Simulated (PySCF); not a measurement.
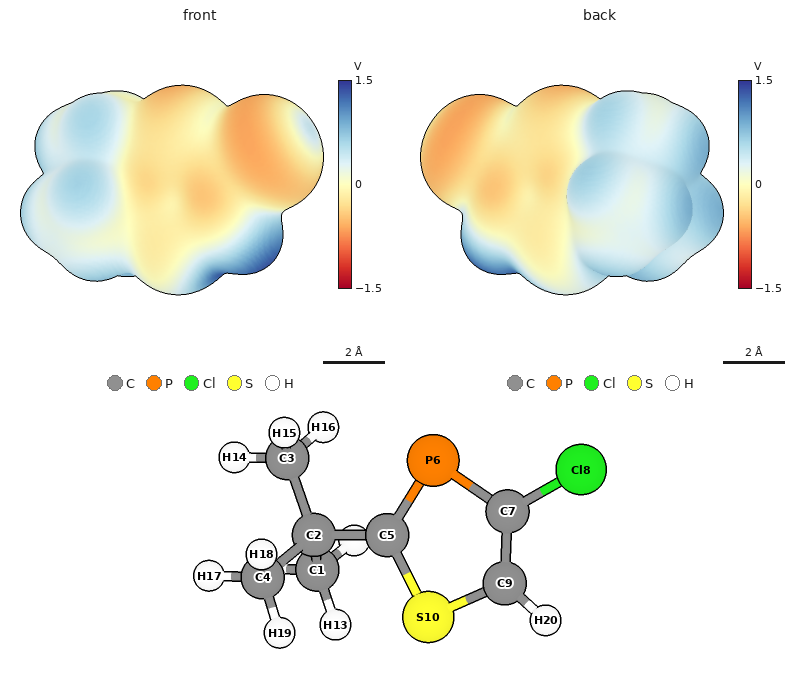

The picture shows: C7H10ClPS (SMILES CC(C)(C)c1pc(Cl)cs1). The molecular electrostatic potential painted on the density surface at 0.002 e/bohr³, seen from the front and from behind; the colour scale runs from red (negative) to blue (positive). The bare structure is drawn below in the same view.

Geometry: GFN2-xTB.

Method: PBE0/pcSseg-1, SCF density, gas phase, non-relativistic (PySCF).

Input

```
{"job": {"kind": "nmr", "xc": "PBE0", "basis": "pcSseg-1"}, "charge": 0, "multiplicity": 1}
C     -1.330253    -1.461064     0.016206
C     -0.861558    -0.001043     0.013579
C     -1.473438     0.728767    -1.181734
C     -1.303304     0.683829     1.312720
C      0.640637     0.040930    -0.083654
P      1.522935     0.803543    -1.339778
C      3.089162     0.353495    -0.623789
Cl     4.564352     0.810919    -1.393134
C      3.090967    -0.353508     0.530352
S      1.551410    -0.733210     1.170379
H     -1.008823    -1.961586    -0.894445
H     -2.415053    -1.506663     0.072698
H     -0.916426    -1.993717     0.869357
H     -2.558981     0.701688    -1.123013
H     -1.152817     1.768614    -1.197828
H     -1.162988     0.257794    -2.112426
H     -2.388671     0.698075     1.376525
H     -0.940657     1.709181     1.340082
H     -0.910535     0.153579     2.177627
H      3.958894    -0.688945     1.067240
```

Command:

```sh
OMP_NUM_THREADS=1 python probes_run.py task.json out
```

Describe the electrostatic potential map.

Answer. The most negative region (about −0.6 V) lies over Cl8, the most positive (about +1.3 V) over C9, S10 and H20. Cl8 shows a σ-hole: about +0.4 V at the tip opposite its bond, against about −0.5 V on its flanks.

How polar is the molecule by this calculation?

Answer. Its dipole moment is 2.71 D.

The PBE0/pcSseg-1 NMR shielding run behind this (20 atoms in its input) needed 59 s of wall time on one thread (processor not recorded).
